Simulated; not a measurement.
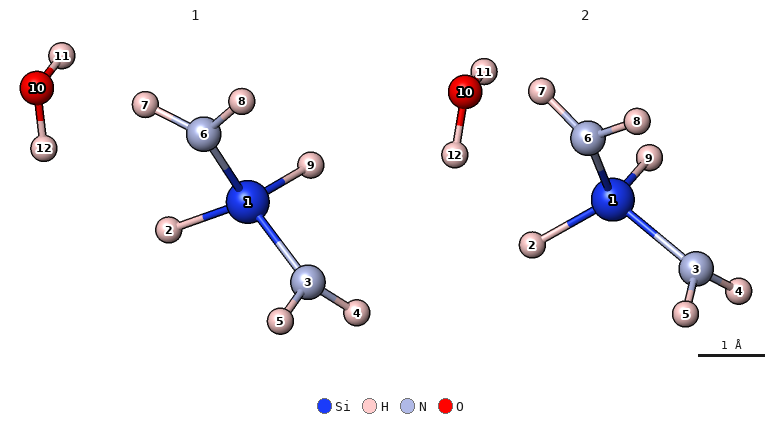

Two geometries of SiN2H8O, drawn at one scale. One is the start of a relaxation, the other its converged end. The picture is a ball-and-stick view, seen from a free direction.

Method: RKS PBE0-D4/6-31G*. Set-up: no spin polarisation; force threshold 0.03 eV/Å; at most 50 steps.

**Which of the two is the end point?**

Structure 1 is the relaxed one. The run was meant to prepare an end point of a later path (reaction) calculation, from a guessed geometry; whether the relaxed structure still is that end point isn't judged here. The energy falls by 0.117 eV in 17 accepted moves (19 points after the start). Largest force component: 0.67 eV/Å at the start, 0.029 eV/Å at the end. The line search rejected the trial steps at points 11, 12 of the run, counted from 0. H9 moves most after the best rigid fit: 0.80 Å. Largest moves by element: H 0.80 Å, O 0.69 Å, Si 0.41 Å, N 0.36 Å. Near-neighbour distances that change, for instance: Si1–H2 1.477 → 1.507 Å, O10–H12 0.984 → 0.968 Å, Si1–N3 1.727 → 1.721 Å, Si1–N6 1.717 → 1.711 Å. Bond angles that change, for instance: H2–Si1–N6 108.0° → 102.7°, N3–Si1–N6 105.7° → 109.3°, H2–Si1–N3 114.2° → 117.6°. Among other motions, groups turn about Si1–N6 by about 30°.

Time and hardware: a run of the PBE0-D4/6-31G* relaxation behind this (12 atoms in its input) took 79 s of wall time on one thread of Arm Neoverse V1, with a peak memory of 0.16 GiB. The command was `dft run input.yaml --threads 1 --pin off --max-ram 2048MiB --backend cpu --events-out ev --progress --plain --runs-dir out`. The host was shared with other jobs. The program was a development build.
